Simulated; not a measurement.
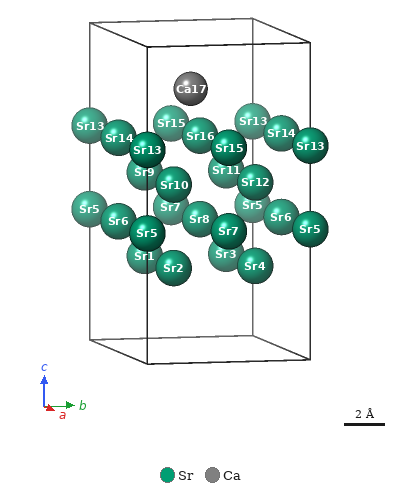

Fig. 1: The input geometry (spheres-only view of the cell of the calculation, with the vacuum cut short, seen slightly off an axis; atoms are numbered from 1 in the order of the input). An atom can appear more than once, as a periodic image.

Geometry relaxation, with input and output: Sr16Ca (part 1 of 3)

System: Sr16Ca (slab, 17 atoms in the cell).
Method: DFT PBEsol, scalar-relativistic, plane waves, PAW, no spin polarisation.

The input holds or restrains some coordinates. It belongs to a series of runs on one base structure; here: end point A relaxed. Figures and captions count atoms from 1; the log counts them from 0 in places.

## What the program printed
```
Engine: dft, x86_64-unknown-linux-gnu
Pseudopotentials: kind: paw
Pseudopotential: Sr, paw, valence charge 10, recommended cutoff 420 eV (normal), Sr.paw
Pseudopotential: Ca, paw, valence charge 10, recommended cutoff 420 eV (normal), Ca.paw
Functional definition: PBEsol
  exchange = pbesol_x
  correlation = pbesol_c
Crystal: 17 atoms, lattice volume = 2033.505 Å³
Basis set: ecut = 420 eV, 39745 PW (Γ), exchange–correlation on 180×120×270 points (8 copies of the dense FFT grid, shifted against one another)
Bands: 102, of which v1, the nominal top of the filled ones, is band 85 counted from 1 (84 counted from 0)
Symmetry: 1 space group operations
Space group: P1 (ITA 1), of the structure as read, at distance tolerance 1.3e-4 Å
k-points: 4
Non-local potential: Sr, projectors of the file, l = 0: 3, l = 1: 2, l = 2: 2
Non-local potential: Ca, projectors of the file, l = 0: 3, l = 1: 2, l = 2: 2
PAW form: soft (Blöchl's): semilocal exchange-correlation on the pseudo side does not see the compensation charge
PAW frozen core: Sr, regenerated for the run's functional, and the local potential with it (the file was generated under x = pbe(κ = 0.804, μ = 0.2195149727645171), c = pbe(β = 0.06672455060314922))
PAW frozen core: Ca, regenerated for the run's functional, and the local potential with it (the file was generated under x = pbe(κ = 0.804, μ = 0.2195149727645171), c = pbe(β = 0.06672455060314922))
PAW one-centre angular grid: Sr, 110 points (default); XC on 64 Gauss nodes
PAW one-centre angular grid: Ca, 110 points (default); XC on 64 Gauss nodes
Initial density: superposition of atomic densities (neutral atoms: chi_scale 0, normalization atom), corrected by the library's trained network
Initial wavefunctions: pseudopotential atomic-orbital guess
Functional: x = pbesol(κ = 0.804, μ = 0.12345679012345678), c = pbesol(β = 0.046)
SCF iter   1: F=—  HF=-57662.438645 eV  |F-HF|=—  |Δ(HF+E_count)|=         —  Δρ=2.82e-3  dr2=3.89e0  ethr=1.77e-3  ⟨swp⟩=17.2  Hψ=2586  notcnv=0
preconditioner: auto → LDOS  [metal: Δε(μ)=0.013 eV  Ē_g=1.599 eV  σ=0.050 eV  W_gap=0.15  n_scr=196 (ndim 8)  ℏωp=4.8 eV  f_vac=0.401  D(μ)=31.31/eV (n_scr^D=156)  β→1.0]
SCF iter   2: F=—  HF=-57662.213947 eV  |F-HF|=—  |Δ(HF+E_count)|=   2.25e-1  Δρ=1.50e-3  dr2=2.30e-1  ethr=1.77e-3  ⟨swp⟩=3.8  Hψ=579  notcnv=0  defer=9
SCF iter   3: F=—  HF=-57662.212780 eV  |F-HF|=—  |Δ(HF+E_count)|=   1.17e-3  Δρ=6.88e-4  dr2=3.21e-2  ethr=1.36e-4  ⟨swp⟩=4.8  Hψ=795  notcnv=0  defer=11
SCF iter   4: F=—  HF=-57662.214925 eV  |F-HF|=—  |Δ(HF+E_count)|=   2.14e-3  Δρ=4.26e-4  dr2=1.69e-2  ethr=1.89e-5  ⟨swp⟩=2.5  Hψ=817  notcnv=0  defer=13
SCF iter   5: F=—  HF=-57662.214218 eV  |F-HF|=—  |Δ(HF+E_count)|=   7.07e-4  Δρ=1.68e-4  dr2=4.09e-3  ethr=9.94e-6  ⟨swp⟩=2.0  Hψ=672  notcnv=0  defer=13
SCF iter   6: F=—  HF=-57662.214099 eV  |F-HF|=—  |Δ(HF+E_count)|=   1.19e-4  Δρ=7.49e-5  dr2=5.80e-4  ethr=2.41e-6  ⟨swp⟩=2.2  Hψ=674  notcnv=0  defer=13
SCF iter   7: F=—  HF=-57662.214113 eV  |F-HF|=—  |Δ(HF+E_count)|=   1.39e-5  Δρ=3.31e-5  dr2=6.52e-5  ethr=3.41e-7  ⟨swp⟩=2.8  Hψ=692  notcnv=0  defer=12
SCF iter   8: F=-57662.214110 eV  HF=-57662.214112 eV  |F-HF|=1.63e-6  |Δ(HF+E_count)|=   4.11e-7  Δρ=1.27e-5  dr2=6.37e-6  ethr=1.32e-8  ⟨swp⟩=7.0  Hψ=1517  notcnv=0
SCF 1 converged in 8 iterations: F = -57662.214110 eV  dr2 = 6.37e-6
  greatest PAW one-centre occupation: 0.996 electrons in one spin orbital (limit 2), on the Ca atom at site 16 (counted from 0), in its partial waves of l = 0
relax step   1: F+E_penalty+E_count = -57662.21411047 eV  Δ(F+E_penalty+E_count) = +0.000e0 eV  max|allowed force component| = 2.737e-1 eV/Å  Δτ_max = 0.0000 Å  (8 SCF iters, dr2 threshold 2.25e-5 eV, accepted)
Initial density: handed on by an earlier stage of this run
Initial wavefunctions: those handed on with the density
iter 1 solved again at ethr=6.86e-5 eV; its pass at ethr=3.10e-3 eV (dr2=1.17e-1 eV) is discarded
SCF iter   1: F=—  HF=-57662.351373 eV  |F-HF|=—  |Δ(HF+E_count)|=         —  Δρ=7.10e-4  dr2=9.65e-2  ethr=6.86e-5  ⟨swp⟩=2.2  Hψ=1543  notcnv=0  defer=12
preconditioner: auto → LDOS  [metal: Δε(μ)=0.016 eV  Ē_g=1.643 eV  σ=0.050 eV  W_gap=0.18  n_scr=196 (ndim 8)  ℏωp=4.8 eV  f_vac=0.400  D(μ)=32.37/eV (n_scr^D=172)  β→1.0]
SCF iter   2: F=—  HF=-57662.344920 eV  |F-HF|=—  |Δ(HF+E_count)|=   6.45e-3  Δρ=2.58e-4  dr2=4.98e-3  ethr=5.68e-5  ⟨swp⟩=2.0  Hψ=471  notcnv=0  defer=12
SCF iter   3: F=—  HF=-57662.344748 eV  |F-HF|=—  |Δ(HF+E_count)|=   1.71e-4  Δρ=1.21e-4  dr2=1.76e-3  ethr=2.93e-6  ⟨swp⟩=2.0  Hψ=738  notcnv=0  defer=12
SCF iter   4: F=—  HF=-57662.345227 eV  |F-HF|=—  |Δ(HF+E_count)|=   4.79e-4  Δρ=8.85e-5  dr2=5.87e-4  ethr=1.03e-6  ⟨swp⟩=3.0  Hψ=685  notcnv=0  defer=12
SCF iter   5: F=—  HF=-57662.345177 eV  |F-HF|=—  |Δ(HF+E_count)|=   5.01e-5  Δρ=2.39e-5  dr2=6.68e-5  ethr=3.45e-7  ⟨swp⟩=2.0  Hψ=673  notcnv=0  defer=12
SCF iter   6: F=—  HF=-57662.345177 eV  |F-HF|=—  |Δ(HF+E_count)|=   4.32e-7  Δρ=9.21e-6  dr2=9.57e-6  ethr=3.93e-8  ⟨swp⟩=2.8  Hψ=681  notcnv=0  defer=12
SCF iter   7: F=-57662.345177 eV  HF=-57662.345178 eV  |F-HF|=5.90e-7  |Δ(HF+E_count)|=   9.39e-7  Δρ=4.39e-6  dr2=1.03e-6  ethr=2.75e-9  ⟨swp⟩=6.8  Hψ=1384  notcnv=0
SCF 2 converged in 7 iterations: F = -57662.345177 eV  dr2 = 1.03e-6
relax step   2: F+E_penalty+E_count = -57662.34517731 eV  Δ(F+E_penalty+E_count) = -1.311e-1 eV  max|allowed force component| = 3.258e-1 eV/Å  Δτ_max = 0.1976 Å  (7 SCF iters, dr2 threshold 4.68e-6 eV, accepted)
SCF iter   1: F=—  HF=-57662.470352 eV  |F-HF|=—  |Δ(HF+E_count)|=         —  Δρ=6.40e-4  dr2=7.33e-2  ethr=4.90e-4  ⟨swp⟩=7.0  Hψ=1015  notcnv=0  defer=15
preconditioner: auto → LDOS  [metal: Δε(μ)=0.017 eV  Ē_g=1.645 eV  σ=0.050 eV  W_gap=0.19  n_scr=196 (ndim 8)  ℏωp=4.8 eV  f_vac=0.404  D(μ)=31.97/eV (n_scr^D=168)  β→1.0]
SCF iter   2: F=—  HF=-57662.469493 eV  |F-HF|=—  |Δ(HF+E_count)|=   8.59e-4  Δρ=2.50e-4  dr2=7.15e-3  ethr=4.31e-5  ⟨swp⟩=2.2  Hψ=548  notcnv=0  defer=15
SCF iter   3: F=—  HF=-57662.469156 eV  |F-HF|=—  |Δ(HF+E_count)|=   3.37e-4  Δρ=1.11e-4  dr2=1.10e-3  ethr=4.20e-6  ⟨swp⟩=2.0  Hψ=667  notcnv=0  defer=15
SCF iter   4: F=—  HF=-57662.469667 eV  |F-HF|=—  |Δ(HF+E_count)|=   5.11e-4  Δρ=9.03e-5  dr2=3.35e-4  ethr=6.49e-7  ⟨swp⟩=2.0  Hψ=736  notcnv=0  defer=15
SCF iter   5: F=—  HF=-57662.469609 eV  |F-HF|=—  |Δ(HF+E_count)|=   5.81e-5  Δρ=2.47e-5  dr2=1.02e-4  ethr=1.97e-7  ⟨swp⟩=2.0  Hψ=738  notcnv=0  defer=15
SCF iter   6: F=—  HF=-57662.469610 eV  |F-HF|=—  |Δ(HF+E_count)|=   1.36e-6  Δρ=1.41e-5  dr2=2.44e-5  ethr=6.01e-8  ⟨swp⟩=2.2  Hψ=670  notcnv=0  defer=15
SCF iter   7: F=-57662.469609 eV  HF=-57662.469610 eV  |F-HF|=8.59e-7  |Δ(HF+E_count)|=   4.56e-7  Δρ=5.39e-6  dr2=1.41e-6  ethr=3.90e-9  ⟨swp⟩=7.0  Hψ=1501  notcnv=0
SCF 3 converged in 7 iterations: F = -57662.469609 eV  dr2 = 1.41e-6
relax step   3: F+E_penalty+E_count = -57662.46960895 eV  Δ(F+E_penalty+E_count) = -1.244e-1 eV  max|allowed force component| = 3.776e-1 eV/Å  Δτ_max = 0.1951 Å  (7 SCF iters, dr2 threshold 6.64e-6 eV, accepted)
SCF iter   1: F=—  HF=-57662.587716 eV  |F-HF|=—  |Δ(HF+E_count)|=         —  Δρ=6.01e-4  dr2=3.99e-2  ethr=3.92e-4  ⟨swp⟩=7.0  Hψ=1088  notcnv=0  defer=14
[...]
preconditioner: auto → LDOS  [metal: Δε(μ)=0.016 eV  Ē_g=1.647 eV  σ=0.050 eV  W_gap=0.18  n_scr=196 (ndim 8)  ℏωp=4.8 eV  f_vac=0.407  D(μ)=32.17/eV (n_scr^D=168)  β→1.0]
relax step   4: F+E_penalty+E_count = -57662.58615744 eV  Δ(F+E_penalty+E_count) = -1.165e-1 eV  max|allowed force component| = 4.078e-1 eV/Å  Δτ_max = 0.1952 Å  (5 SCF iters, dr2 threshold 1.00e-4 eV, accepted)
preconditioner: auto → LDOS  [metal: Δε(μ)=0.017 eV  Ē_g=1.651 eV  σ=0.050 eV  W_gap=0.19  n_scr=196 (ndim 8)  ℏωp=4.8 eV  f_vac=0.409  D(μ)=32.63/eV (n_scr^D=172)  β→1.0]
relax step   5: F+E_penalty+E_count = -57662.69627588 eV  Δ(F+E_penalty+E_count) = -1.101e-1 eV  max|allowed force component| = 4.097e-1 eV/Å  Δτ_max = 0.1951 Å  (5 SCF iters, dr2 threshold 1.00e-4 eV, accepted)
preconditioner: auto → LDOS  [metal: Δε(μ)=0.018 eV  Ē_g=1.650 eV  σ=0.050 eV  W_gap=0.20  n_scr=196 (ndim 8)  ℏωp=4.8 eV  f_vac=0.412  D(μ)=32.92/eV (n_scr^D=172)  β→1.0]
relax step   6: F+E_penalty+E_count = -57662.79885106 eV  Δ(F+E_penalty+E_count) = -1.026e-1 eV  max|allowed force component| = 3.796e-1 eV/Å  Δτ_max = 0.1950 Å  (5 SCF iters, dr2 threshold 1.00e-4 eV, accepted)
preconditioner: auto → LDOS  [metal: Δε(μ)=0.018 eV  Ē_g=1.652 eV  σ=0.050 eV  W_gap=0.20  n_scr=196 (ndim 8)  ℏωp=4.8 eV  f_vac=0.415  D(μ)=32.67/eV (n_scr^D=172)  β→1.0]
relax step   7: F+E_penalty+E_count = -57662.88873773 eV  Δ(F+E_penalty+E_count) = -8.989e-2 eV  max|allowed force component| = 3.163e-1 eV/Å  Δτ_max = 0.1942 Å  (5 SCF iters, dr2 threshold 1.00e-4 eV, accepted)
preconditioner: auto → LDOS  [metal: Δε(μ)=0.027 eV  Ē_g=1.667 eV  σ=0.050 eV  W_gap=0.28  n_scr=196 (ndim 8)  ℏωp=4.8 eV  f_vac=0.418  D(μ)=31.75/eV (n_scr^D=168)  β→1.0]
relax step   8: F+E_penalty+E_count = -57662.96281906 eV  Δ(F+E_penalty+E_count) = -7.408e-2 eV  max|allowed force component| = 2.226e-1 eV/Å  Δτ_max = 0.1979 Å  (5 SCF iters, dr2 threshold 6.94e-5 eV, accepted)
preconditioner: auto → LDOS  [metal: Δε(μ)=0.052 eV  Ē_g=1.672 eV  σ=0.050 eV  W_gap=0.48  n_scr=196 (ndim 8)  ℏωp=4.8 eV  f_vac=0.423  D(μ)=25.67/eV (n_scr^D=112)  β→1.0]
relax step   9: F+E_penalty+E_count = -57663.02816150 eV  Δ(F+E_penalty+E_count) = -6.534e-2 eV  max|allowed force component| = 1.835e-1 eV/Å  Δτ_max = 0.2000 Å  (6 SCF iters, dr2 threshold 2.45e-5 eV, accepted)
preconditioner: auto → LDOS  [metal: Δε(μ)=0.030 eV  Ē_g=1.657 eV  σ=0.050 eV  W_gap=0.31  n_scr=196 (ndim 8)  ℏωp=4.8 eV  f_vac=0.426  D(μ)=27.27/eV (n_scr^D=118)  β→1.0]
relax step  10: F+E_penalty+E_count = -57663.05896898 eV  Δ(F+E_penalty+E_count) = -3.081e-2 eV  max|allowed force component| = 8.504e-2 eV/Å  Δτ_max = 0.1949 Å  (6 SCF iters, dr2 threshold 1.67e-5 eV, accepted)
preconditioner: auto → LDOS  [insulator: Δε(μ)=0.077 eV  Ē_g=1.676 eV  σ=0.050 eV  W_gap=0.58  n_scr=196 (ndim 8)  ℏωp=4.8 eV  f_vac=0.433  D(μ)=20.68/eV (n_scr^D=86)  ε∞_Penn≈9.2  β→1.0]
relax step  11: F+E_penalty+E_count = -57663.07220544 eV  Δ(F+E_penalty+E_count) = -1.324e-2 eV  max|allowed force component| = 7.425e-2 eV/Å  Δτ_max = 0.1905 Å  (7 SCF iters, dr2 threshold 1.55e-6 eV, accepted)
preconditioner: auto → LDOS  [metal: Δε(μ)=0.025 eV  Ē_g=1.657 eV  σ=0.050 eV  W_gap=0.26  n_scr=196 (ndim 8)  ℏωp=4.8 eV  f_vac=0.431  D(μ)=25.98/eV (n_scr^D=112)  β→1.0]
relax step  12: F+E_penalty+E_count = -57663.07467761 eV  Δ(F+E_penalty+E_count) = -2.472e-3 eV  max|allowed force component| = 1.032e-2 eV/Å  Δτ_max = 0.0397 Å  (6 SCF iters, dr2 threshold 1.18e-6 eV, accepted)
preconditioner: auto → LDOS  [metal: Δε(μ)=0.051 eV  Ē_g=1.671 eV  σ=0.050 eV  W_gap=0.44  n_scr=196 (ndim 8)  ℏωp=4.8 eV  f_vac=0.431  D(μ)=24.63/eV (n_scr^D=104)  β→1.0]
relax step  13: F+E_penalty+E_count = -57663.07467802 eV  Δ(F+E_penalty+E_count) = -4.181e-7 eV  max|allowed force component| = 1.017e-2 eV/Å  Δτ_max = 0.0000 Å  (4 SCF iters, accepted)
```

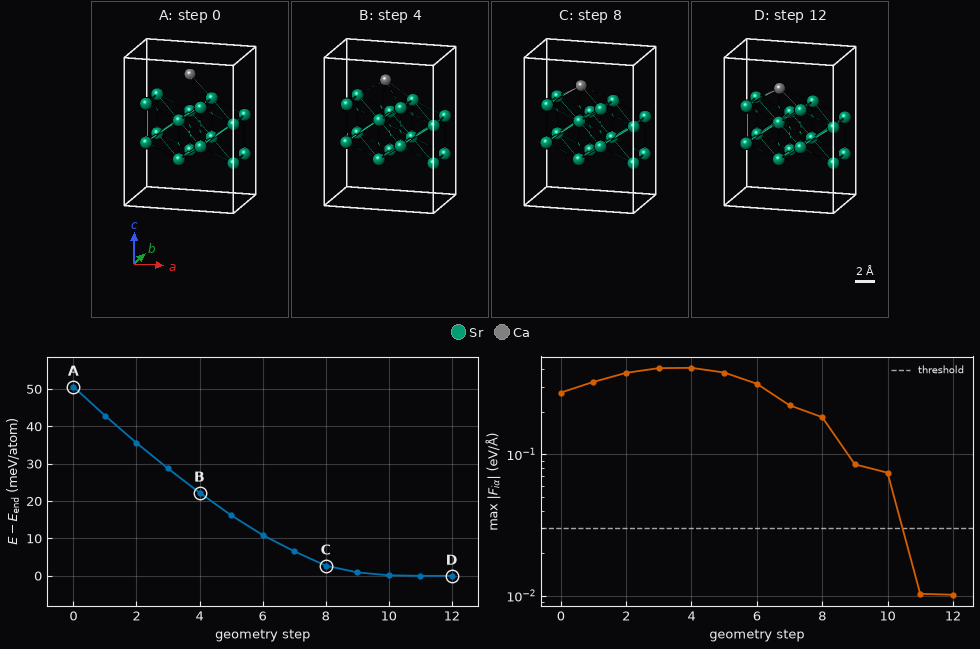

Fig. 2: Frames of the restrained relaxation (ball-and-stick view of the cell of the calculation, with the vacuum cut short (origin shifted), seen slightly off an axis) above the curves, on which the letters mark them (the first geometry is step 0 here and step 1 in the log).

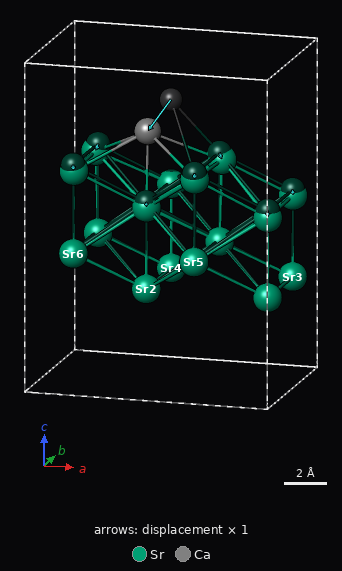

Fig. 3: Start (faint) and end (solid) with the displacements as teal arrows, at true length (ball-and-stick view of the cell of the calculation, with the vacuum cut short (origin shifted), seen slightly off an axis). Over 12 geometry steps the energy falls by 50.6 meV per atom. The largest force component left free by the constraints goes from 0.27 to 0.01 eV/Å. The largest move is that of Ca17, 1.92 Å. By element the largest moves are Ca 1.92 Å, Sr 0.38 Å. The cell stays as it was. Among the contacts that change: Sr14–Ca17 5.723 → 4.132 Å, Sr10–Ca17 5.168 → 3.726 Å, Sr16–Ca17 5.227 → 4.053 Å, Sr1–Sr9 4.299 → 3.955 Å. New near contacts form: Sr10–Ca17 (5.17 → 3.73 Å), Sr14–Ca17 (5.72 → 4.13 Å), Sr16–Ca17 (5.23 → 4.05 Å). (Atoms are counted from 1 in the order of the input.)

```
NSCF: frozen V_eff on 4 k-points
the band table was solved once a step of the walk had ended and its energy, with any forces and stress, was formed, with the checks that follow a solve (2578 applications of the Hamiltonian). They found nothing against the state; the energy, forces and stress were not computed again (output.eigenvalues in the input reference)
Free energy (F): -57663.074678 eV
Harris-Foulkes:  -57663.074678 eV  (|F-HF|=9.18e-9)
Internal energy: -57663.043889 eV  (E = F + TS)
E sigma→0 (E₀):  -57663.059284 eV
Entropy (-TS):   -0.030789 eV (-1.811 meV/atom)
Fermi energy:    1.018805 eV
--- Per-component energies (eV) ---
[...]
  E_band       = -3084.050670
  E_kinetic    = 4123.923409
  E_local      = -38711.658038  (includes V_loc(G=0)·N_el)
  E_nonlocal   = 3336.532456
  E_hartree    = 15795.912763
  E_xc         = -2835.344900
  E_vxc        = -2691.885093  (∫ρ·V_xc dr)
  E_paw        = -43150.116123  (= ΣΔE_a)
  E_vpaw       = -732.797738  (= ΣTr[D̂ρ^β])
  E_aug_tail   = -0.000028  (compensation charges beyond the density's cutoff)
  E_ewald      = 3775.438218
  E_core_change = 2.268353  (= ΣΔE_core)
  E_smearing   = -0.030789  (= −TS)
  E_closure    = -0.000000  (closes the sum)
  Σ components = -57663.074678   (vs F -57663.074678, Δ=0.00e0)
```

Timing: the PBEsol relaxation behind this (17 atoms in its input) needed 98 s of wall time on 4 threads of Intel Xeon Platinum 8488C (Sapphire Rapids), with a peak memory of 3.8 GiB. Command: `dft run input.yaml --threads 4 --pin off --max-ram 10240MiB --backend cpu --events-out ev --progress --plain --runs-dir out`. The host was shared with other jobs. The program was a development build.
